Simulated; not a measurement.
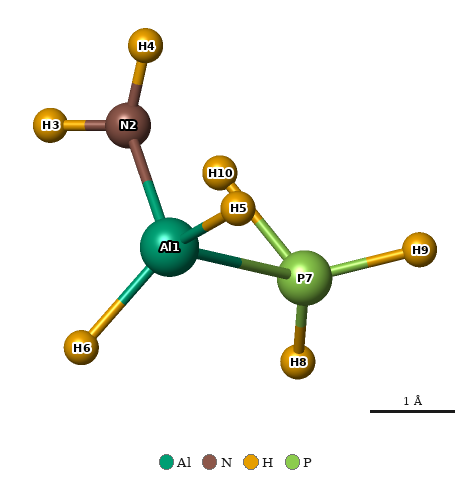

*The structure as given in the input (ball-and-stick view, seen at a tilt; atoms are numbered from 1 in the order of the input). Sticks mark near contacts.*

**Molecular dynamics of AlPNH7 (part 1 of 3)**

The run: molecular dynamics of AlPNH7. Method and program: RKS r2SCAN-D4/6-31G*.

It belongs to a series of runs on one base structure; here: dynamics from the highest image of the converged band. Figures and captions count atoms from 1; the log counts them from 0 in places.

## Input file
```yaml
crystal:
  periodic: [false, false, false]
  atoms:
    - { symbol: Al, position_ang: [0.238259, 0.302603, 0.20129] }
    - { symbol: "N", position_ang: [-0.122512, -0.261828, 1.997048] }
    - { symbol: H, position_ang: [-0.846208, -0.960003, 2.161735] }
    - { symbol: H, position_ang: [0.6619, -0.474977, 2.611673] }
    - { symbol: H, position_ang: [1.791843, 0.487652, -0.104599] }
    - { symbol: H, position_ang: [-0.850334, -0.234378, -0.833945] }
    - { symbol: P, position_ang: [-0.651505, 2.438423, 1.154749] }
    - { symbol: H, position_ang: [-1.928009, 2.995389, 0.92304] }
    - { symbol: H, position_ang: [0.076775, 3.570096, 1.584283] }
    - { symbol: H, position_ang: [-0.619105, 1.185123, 2.185027] }
basis:
  gaussian: { orbitals: "6-31G*" }
hamiltonian:
  xc: r2scan
  dispersion: d4
md:
  timestep: 0.5
  n_steps: 159
  ensemble: nve
  temperature: 300.0
  initial_velocities: maxwell_boltzmann
  seed: 8042
```

Machine: 1 thread of Intel Xeon @ 2.60GHz (Ice Lake), 24 GiB of memory available, shared host.

Command:
```bash
dft run input.yaml --threads 1 --pin off --max-ram 2048MiB --backend cpu --events-out ev --progress --plain --runs-dir out
```

## The program's output
```
Engine: dft, x86_64-unknown-linux-gnu
Functional definition: r2SCAN
  parameter k0 = 0.174
  parameter k1 = 0.065
  parameter a1 = 4.9479
  exchange = r2scan_x(k0 = k0, k1 = k1, a1 = a1)
  correlation = r2scan_c
918 factors; their error is unknown
mean field evaluation 1: about -17479.4358 eV, gradient 5.6e1 eV
mean field evaluation 2: about -17460.8240 eV, gradient 9.8e1 eV
mean field evaluation 4: about -17485.7085 eV, gradient 4.8e0 eV
mean field evaluation 8: about -17485.7916 eV, gradient 4.0e-2 eV
mean field evaluation 16: about -17485.7632 eV, gradient 1.5e-5 eV
mean field -17485.76320192 eV, -642.5899453946 hartree, gradient 1.5e-5 eV, S^2 0.000000; 0 other end points of the search recorded, 0 dependent functions left out
the calculation of the forces begins
reference -17485.76321546 eV, -642.5899458922 hartree; 21, 21 occupied and 46, 46 virtual orbitals, 918 factors
md step     0: t =     0.00 fs  T =   300.0 K  F+E_penalty+E_count = -17485.80892754 eV  E_kin = 0.310224 eV  conserved = -17485.49870354 eV  (26 SCF iters)
these checks for a lower state are left out or cut short: starts, cluster_reference, orbital_swaps, neighbouring_geometries, increment
918 factors; their error is unknown
mean field -17485.75476371 eV, -642.5896352960 hartree, gradient 6.6e-6 eV, S^2 0.000000; 0 other end points of the search recorded, 0 dependent functions left out
the calculation of the forces begins
reference -17485.75477724 eV, -642.5896357932 hartree; 21, 21 occupied and 46, 46 virtual orbitals, 918 factors
md step     1: t =     0.50 fs  T =   291.9 K  F+E_penalty+E_count = -17485.80051417 eV  E_kin = 0.301894 eV  conserved = -17485.49861976 eV  (29 SCF iters)
[... from here on the SCF iterations and repeated set-up lines of each step are left out, up to the last step ...]
md step     2: t =     1.00 fs  T =   270.3 K  F+E_penalty+E_count = -17485.77758110 eV  E_kin = 0.279482 eV  conserved = -17485.49809919 eV  (29 SCF iters)
md step     3: t =     1.50 fs  T =   243.0 K  F+E_penalty+E_count = -17485.74862380 eV  E_kin = 0.251272 eV  conserved = -17485.49735182 eV  (28 SCF iters)
md step     4: t =     2.00 fs  T =   221.0 K  F+E_penalty+E_count = -17485.72530243 eV  E_kin = 0.228490 eV  conserved = -17485.49681200 eV  (28 SCF iters)
md step     5: t =     2.50 fs  T =   211.9 K  F+E_penalty+E_count = -17485.71590940 eV  E_kin = 0.219083 eV  conserved = -17485.49682609 eV  (28 SCF iters)
md step     6: t =     3.00 fs  T =   215.6 K  F+E_penalty+E_count = -17485.72029028 eV  E_kin = 0.222948 eV  conserved = -17485.49734267 eV  (29 SCF iters)
md step     7: t =     3.50 fs  T =   224.9 K  F+E_penalty+E_count = -17485.73057751 eV  E_kin = 0.232607 eV  conserved = -17485.49797038 eV  (28 SCF iters)
md step     8: t =     4.00 fs  T =   230.7 K  F+E_penalty+E_count = -17485.73692951 eV  E_kin = 0.238599 eV  conserved = -17485.49833020 eV  (28 SCF iters)
md step     9: t =     4.50 fs  T =   227.3 K  F+E_penalty+E_count = -17485.73330562 eV  E_kin = 0.235007 eV  conserved = -17485.49829900 eV  (28 SCF iters)
md step    10: t =     5.00 fs  T =   214.3 K  F+E_penalty+E_count = -17485.71960517 eV  E_kin = 0.221622 eV  conserved = -17485.49798286 eV  (28 SCF iters)
md step    11: t =     5.50 fs  T =   196.0 K  F+E_penalty+E_count = -17485.70029796 eV  E_kin = 0.202730 eV  conserved = -17485.49756786 eV  (28 SCF iters)
md step    12: t =     6.00 fs  T =   178.3 K  F+E_penalty+E_count = -17485.68163328 eV  E_kin = 0.184421 eV  conserved = -17485.49721211 eV  (28 SCF iters)
md step    13: t =     6.50 fs  T =   166.4 K  F+E_penalty+E_count = -17485.66911972 eV  E_kin = 0.172109 eV  conserved = -17485.49701096 eV  (28 SCF iters)
md step    14: t =     7.00 fs  T =   163.3 K  F+E_penalty+E_count = -17485.66591767 eV  E_kin = 0.168915 eV  conserved = -17485.49700297 eV  (28 SCF iters)
md step    15: t =     7.50 fs  T =   169.2 K  F+E_penalty+E_count = -17485.67214109 eV  E_kin = 0.174956 eV  conserved = -17485.49718503 eV  (28 SCF iters)
md step    16: t =     8.00 fs  T =   181.2 K  F+E_penalty+E_count = -17485.68488987 eV  E_kin = 0.187372 eV  conserved = -17485.49751834 eV  (28 SCF iters)
md step    17: t =     8.50 fs  T =   194.4 K  F+E_penalty+E_count = -17485.69891290 eV  E_kin = 0.200987 eV  conserved = -17485.49792554 eV  (28 SCF iters)
md step    18: t =     9.00 fs  T =   202.7 K  F+E_penalty+E_count = -17485.70793293 eV  E_kin = 0.209653 eV  conserved = -17485.49828013 eV  (25 SCF iters)
md step    19: t =     9.50 fs  T =   201.4 K  F+E_penalty+E_count = -17485.70671929 eV  E_kin = 0.208304 eV  conserved = -17485.49841499 eV  (29 SCF iters)
md step    20: t =    10.00 fs  T =   189.1 K  F+E_penalty+E_count = -17485.69368582 eV  E_kin = 0.195502 eV  conserved = -17485.49818363 eV  (28 SCF iters)
md step    21: t =    10.50 fs  T =   169.6 K  F+E_penalty+E_count = -17485.67298664 eV  E_kin = 0.175399 eV  conserved = -17485.49758758 eV  (30 SCF iters)
md step    22: t =    11.00 fs  T =   152.1 K  F+E_penalty+E_count = -17485.65421660 eV  E_kin = 0.157333 eV  conserved = -17485.49688362 eV  (30 SCF iters)
md step    23: t =    11.50 fs  T =   146.8 K  F+E_penalty+E_count = -17485.64834544 eV  E_kin = 0.151853 eV  conserved = -17485.49649211 eV  (30 SCF iters)
md step    24: t =    12.00 fs  T =   159.3 K  F+E_penalty+E_count = -17485.66144351 eV  E_kin = 0.164763 eV  conserved = -17485.49668031 eV  (30 SCF iters)
md step    25: t =    12.50 fs  T =   187.1 K  F+E_penalty+E_count = -17485.69078970 eV  E_kin = 0.193469 eV  conserved = -17485.49732028 eV  (29 SCF iters)
md step    26: t =    13.00 fs  T =   221.2 K  F+E_penalty+E_count = -17485.72674822 eV  E_kin = 0.228735 eV  conserved = -17485.49801346 eV  (30 SCF iters)
md step    27: t =    13.50 fs  T =   251.7 K  F+E_penalty+E_count = -17485.75866478 eV  E_kin = 0.260235 eV  conserved = -17485.49843025 eV  (30 SCF iters)
md step    28: t =    14.00 fs  T =   272.2 K  F+E_penalty+E_count = -17485.77995856 eV  E_kin = 0.281463 eV  conserved = -17485.49849598 eV  (29 SCF iters)
md step    29: t =    14.50 fs  T =   281.6 K  F+E_penalty+E_count = -17485.78955793 eV  E_kin = 0.291234 eV  conserved = -17485.49832381 eV  (29 SCF iters)
md step    30: t =    15.00 fs  T =   282.7 K  F+E_penalty+E_count = -17485.79040751 eV  E_kin = 0.292348 eV  conserved = -17485.49805986 eV  (29 SCF iters)
md step    31: t =    15.50 fs  T =   279.9 K  F+E_penalty+E_count = -17485.78724712 eV  E_kin = 0.289460 eV  conserved = -17485.49778700 eV  (29 SCF iters)
md step    32: t =    16.00 fs  T =   278.2 K  F+E_penalty+E_count = -17485.78516783 eV  E_kin = 0.287648 eV  conserved = -17485.49751951 eV  (29 SCF iters)
md step    33: t =    16.50 fs  T =   282.2 K  F+E_penalty+E_count = -17485.78910503 eV  E_kin = 0.291834 eV  conserved = -17485.49727087 eV  (29 SCF iters)
md step    34: t =    17.00 fs  T =   296.2 K  F+E_penalty+E_count = -17485.80337966 eV  E_kin = 0.306254 eV  conserved = -17485.49712571 eV  (29 SCF iters)
md step    35: t =    17.50 fs  T =   322.1 K  F+E_penalty+E_count = -17485.83032653 eV  E_kin = 0.333094 eV  conserved = -17485.49723204 eV  (29 SCF iters)
md step    36: t =    18.00 fs  T =   358.3 K  F+E_penalty+E_count = -17485.86821259 eV  E_kin = 0.370539 eV  conserved = -17485.49767331 eV  (26 SCF iters)
md step    37: t =    18.50 fs  T =   398.4 K  F+E_penalty+E_count = -17485.91026627 eV  E_kin = 0.411944 eV  conserved = -17485.49832200 eV  (29 SCF iters)
md step    38: t =    19.00 fs  T =   433.2 K  F+E_penalty+E_count = -17485.94679143 eV  E_kin = 0.447946 eV  conserved = -17485.49884519 eV  (28 SCF iters)
md step    39: t =    19.50 fs  T =   455.7 K  F+E_penalty+E_count = -17485.97016036 eV  E_kin = 0.471254 eV  conserved = -17485.49890652 eV  (29 SCF iters)
md step    40: t =    20.00 fs  T =   465.4 K  F+E_penalty+E_count = -17485.97971318 eV  E_kin = 0.481289 eV  conserved = -17485.49842443 eV  (28 SCF iters)
md step    41: t =    20.50 fs  T =   469.1 K  F+E_penalty+E_count = -17485.98280281 eV  E_kin = 0.485116 eV  conserved = -17485.49768704 eV  (29 SCF iters)
md step    42: t =    21.00 fs  T =   477.0 K  F+E_penalty+E_count = -17485.99042742 eV  E_kin = 0.493249 eV  conserved = -17485.49717813 eV  (28 SCF iters)
md step    43: t =    21.50 fs  T =   496.0 K  F+E_penalty+E_count = -17486.01010342 eV  E_kin = 0.512905 eV  conserved = -17485.49719801 eV  (28 SCF iters)
md step    44: t =    22.00 fs  T =   525.9 K  F+E_penalty+E_count = -17486.04145686 eV  E_kin = 0.543829 eV  conserved = -17485.49762809 eV  (29 SCF iters)
md step    45: t =    22.50 fs  T =   560.7 K  F+E_penalty+E_count = -17486.07787813 eV  E_kin = 0.579790 eV  conserved = -17485.49808769 eV  (30 SCF iters)
md step    46: t =    23.00 fs  T =   593.6 K  F+E_penalty+E_count = -17486.11209599 eV  E_kin = 0.613822 eV  conserved = -17485.49827434 eV  (30 SCF iters)
md step    47: t =    23.50 fs  T =   621.5 K  F+E_penalty+E_count = -17486.14080469 eV  E_kin = 0.642666 eV  conserved = -17485.49813826 eV  (30 SCF iters)
md step    48: t =    24.00 fs  T =   645.8 K  F+E_penalty+E_count = -17486.16564132 eV  E_kin = 0.667820 eV  conserved = -17485.49782125 eV  (29 SCF iters, 3 dispersion substeps)
md step    49: t =    24.50 fs  T =   670.8 K  F+E_penalty+E_count = -17486.19119209 eV  E_kin = 0.693673 eV  conserved = -17485.49751907 eV  (30 SCF iters, 3 dispersion substeps)
md step    50: t =    25.00 fs  T =   700.8 K  F+E_penalty+E_count = -17486.22202105 eV  E_kin = 0.724632 eV  conserved = -17485.49738857 eV  (29 SCF iters, 3 dispersion substeps)
md step    51: t =    25.50 fs  T =   737.6 K  F+E_penalty+E_count = -17486.26020839 eV  E_kin = 0.762696 eV  conserved = -17485.49751200 eV  (28 SCF iters, 3 dispersion substeps)
md step    52: t =    26.00 fs  T =   779.6 K  F+E_penalty+E_count = -17486.30402975 eV  E_kin = 0.806136 eV  conserved = -17485.49789406 eV  (28 SCF iters, 3 dispersion substeps)
md step    53: t =    26.50 fs  T =   821.5 K  F+E_penalty+E_count = -17486.34790692 eV  E_kin = 0.849450 eV  conserved = -17485.49845691 eV  (29 SCF iters, 3 dispersion substeps)
md step    54: t =    27.00 fs  T =   855.5 K  F+E_penalty+E_count = -17486.38369358 eV  E_kin = 0.884660 eV  conserved = -17485.49903366 eV  (26 SCF iters, 3 dispersion substeps)
md step    55: t =    27.50 fs  T =   874.2 K  F+E_penalty+E_count = -17486.40334546 eV  E_kin = 0.903965 eV  conserved = -17485.49938063 eV  (28 SCF iters, 3 dispersion substeps)
md step    56: t =    28.00 fs  T =   873.6 K  F+E_penalty+E_count = -17486.40263095 eV  E_kin = 0.903362 eV  conserved = -17485.49926909 eV  (28 SCF iters, 3 dispersion substeps)
md step    57: t =    28.50 fs  T =   856.6 K  F+E_penalty+E_count = -17486.38443805 eV  E_kin = 0.885790 eV  conserved = -17485.49864827 eV  (28 SCF iters, 3 dispersion substeps)
md step    58: t =    29.00 fs  T =   833.1 K  F+E_penalty+E_count = -17486.35925427 eV  E_kin = 0.861488 eV  conserved = -17485.49776668 eV  (28 SCF iters, 3 dispersion substeps)
md step    59: t =    29.50 fs  T =   816.4 K  F+E_penalty+E_count = -17486.34125198 eV  E_kin = 0.844190 eV  conserved = -17485.49706200 eV  (29 SCF iters, 3 dispersion substeps)
md step    60: t =    30.00 fs  T =   816.9 K  F+E_penalty+E_count = -17486.34166031 eV  E_kin = 0.844783 eV  conserved = -17485.49687740 eV  (28 SCF iters, 3 dispersion substeps)
md step    61: t =    30.50 fs  T =   837.7 K  F+E_penalty+E_count = -17486.36348812 eV  E_kin = 0.866203 eV  conserved = -17485.49728482 eV  (29 SCF iters, 3 dispersion substeps)
md step    62: t =    31.00 fs  T =   872.5 K  F+E_penalty+E_count = -17486.40031481 eV  E_kin = 0.902218 eV  conserved = -17485.49809672 eV  (29 SCF iters, 3 dispersion substeps)
md step    63: t =    31.50 fs  T =   909.3 K  F+E_penalty+E_count = -17486.43920781 eV  E_kin = 0.940264 eV  conserved = -17485.49894412 eV  (28 SCF iters, 3 dispersion substeps)
md step    64: t =    32.00 fs  T =   935.2 K  F+E_penalty+E_count = -17486.46649421 eV  E_kin = 0.967060 eV  conserved = -17485.49943454 eV  (28 SCF iters, 3 dispersion substeps)
md step    65: t =    32.50 fs  T =   942.4 K  F+E_penalty+E_count = -17486.47384600 eV  E_kin = 0.974474 eV  conserved = -17485.49937160 eV  (28 SCF iters, 3 dispersion substeps)
md step    66: t =    33.00 fs  T =   930.9 K  F+E_penalty+E_count = -17486.46142771 eV  E_kin = 0.962581 eV  conserved = -17485.49884651 eV  (29 SCF iters, 3 dispersion substeps)
md step    67: t =    33.50 fs  T =   907.7 K  F+E_penalty+E_count = -17486.43672356 eV  E_kin = 0.938597 eV  conserved = -17485.49812693 eV  (29 SCF iters, 3 dispersion substeps)
md step    68: t =    34.00 fs  T =   883.0 K  F+E_penalty+E_count = -17486.41055226 eV  E_kin = 0.913067 eV  conserved = -17485.49748523 eV  (29 SCF iters, 3 dispersion substeps)
md step    69: t =    34.50 fs  T =   866.2 K  F+E_penalty+E_count = -17486.39282007 eV  E_kin = 0.895724 eV  conserved = -17485.49709639 eV  (29 SCF iters, 3 dispersion substeps)
md step    70: t =    35.00 fs  T =   863.2 K  F+E_penalty+E_count = -17486.38964033 eV  E_kin = 0.892608 eV  conserved = -17485.49703273 eV  (29 SCF iters, 3 dispersion substeps)
md step    71: t =    35.50 fs  T =   874.9 K  F+E_penalty+E_count = -17486.40205378 eV  E_kin = 0.904753 eV  conserved = -17485.49730081 eV  (29 SCF iters, 3 dispersion substeps)
md step    72: t =    36.00 fs  T =   897.4 K  F+E_penalty+E_count = -17486.42588949 eV  E_kin = 0.928028 eV  conserved = -17485.49786188 eV  (29 SCF iters, 3 dispersion substeps)
md step    73: t =    36.50 fs  T =   922.4 K  F+E_penalty+E_count = -17486.45247392 eV  E_kin = 0.953860 eV  conserved = -17485.49861347 eV  (26 SCF iters, 3 dispersion substeps)
md step    74: t =    37.00 fs  T =   939.1 K  F+E_penalty+E_count = -17486.47044081 eV  E_kin = 0.971101 eV  conserved = -17485.49934020 eV  (29 SCF iters, 3 dispersion substeps)
md step    75: t =    37.50 fs  T =   937.6 K  F+E_penalty+E_count = -17486.46925018 eV  E_kin = 0.969541 eV  conserved = -17485.49970886 eV  (29 SCF iters, 3 dispersion substeps)
md step    76: t =    38.00 fs  T =   913.8 K  F+E_penalty+E_count = -17486.44429444 eV  E_kin = 0.944898 eV  conserved = -17485.49939687 eV  (28 SCF iters, 3 dispersion substeps)
md step    77: t =    38.50 fs  T =   873.3 K  F+E_penalty+E_count = -17486.40147252 eV  E_kin = 0.903097 eV  conserved = -17485.49837596 eV  (28 SCF iters, 3 dispersion substeps)
md step    78: t =    39.00 fs  T =   831.7 K  F+E_penalty+E_count = -17486.35716026 eV  E_kin = 0.860046 eV  conserved = -17485.49711436 eV  (28 SCF iters, 3 dispersion substeps)
md step    79: t =    39.50 fs  T =   807.1 K  F+E_penalty+E_count = -17486.33093163 eV  E_kin = 0.834556 eV  conserved = -17485.49637572 eV  (28 SCF iters, 3 dispersion substeps)
md step    80: t =    40.00 fs  T =   809.9 K  F+E_penalty+E_count = -17486.33415659 eV  E_kin = 0.837494 eV  conserved = -17485.49666267 eV  (29 SCF iters, 3 dispersion substeps)
md step    81: t =    40.50 fs  T =   836.3 K  F+E_penalty+E_count = -17486.36263151 eV  E_kin = 0.864849 eV  conserved = -17485.49778212 eV  (29 SCF iters, 3 dispersion substeps)
md step    82: t =    41.00 fs  T =   870.7 K  F+E_penalty+E_count = -17486.39935995 eV  E_kin = 0.900348 eV  conserved = -17485.49901241 eV  (29 SCF iters, 3 dispersion substeps)
md step    83: t =    41.50 fs  T =   895.0 K  F+E_penalty+E_count = -17486.42519179 eV  E_kin = 0.925518 eV  conserved = -17485.49967398 eV  (29 SCF iters, 3 dispersion substeps)
md step    84: t =    42.00 fs  T =   898.9 K  F+E_penalty+E_count = -17486.42912726 eV  E_kin = 0.929571 eV  conserved = -17485.49955654 eV  (29 SCF iters, 3 dispersion substeps)
md step    85: t =    42.50 fs  T =   882.9 K  F+E_penalty+E_count = -17486.41190777 eV  E_kin = 0.913006 eV  conserved = -17485.49890186 eV  (30 SCF iters, 3 dispersion substeps)
md step    86: t =    43.00 fs  T =   855.5 K  F+E_penalty+E_count = -17486.38278366 eV  E_kin = 0.884674 eV  conserved = -17485.49810951 eV  (30 SCF iters, 3 dispersion substeps)
md step    87: t =    43.50 fs  T =   827.9 K  F+E_penalty+E_count = -17486.35360348 eV  E_kin = 0.856129 eV  conserved = -17485.49747452 eV  (30 SCF iters, 3 dispersion substeps)
md step    88: t =    44.00 fs  T =   809.5 K  F+E_penalty+E_count = -17486.33415795 eV  E_kin = 0.837042 eV  conserved = -17485.49711625 eV  (30 SCF iters, 3 dispersion substeps)
md step    89: t =    44.50 fs  T =   805.6 K  F+E_penalty+E_count = -17486.33005832 eV  E_kin = 0.833013 eV  conserved = -17485.49704531 eV  (30 SCF iters, 3 dispersion substeps)
md step    90: t =    45.00 fs  T =   817.3 K  F+E_penalty+E_count = -17486.34235899 eV  E_kin = 0.845114 eV  conserved = -17485.49724524 eV  (31 SCF iters, 3 dispersion substeps)
md step    91: t =    45.50 fs  T =   841.4 K  F+E_penalty+E_count = -17486.36777830 eV  E_kin = 0.870083 eV  conserved = -17485.49769552 eV  (27 SCF iters, 3 dispersion substeps)
md step    92: t =    46.00 fs  T =   871.1 K  F+E_penalty+E_count = -17486.39914413 eV  E_kin = 0.900808 eV  conserved = -17485.49833633 eV  (29 SCF iters, 3 dispersion substeps)
```

Cost: the r2SCAN-D4/6-31G* dynamics run behind this (10 atoms in its input) needed 9.1 min on one thread of Intel Xeon at 2.6 GHz (Ice Lake). The machine was shared, and the program was a development build.
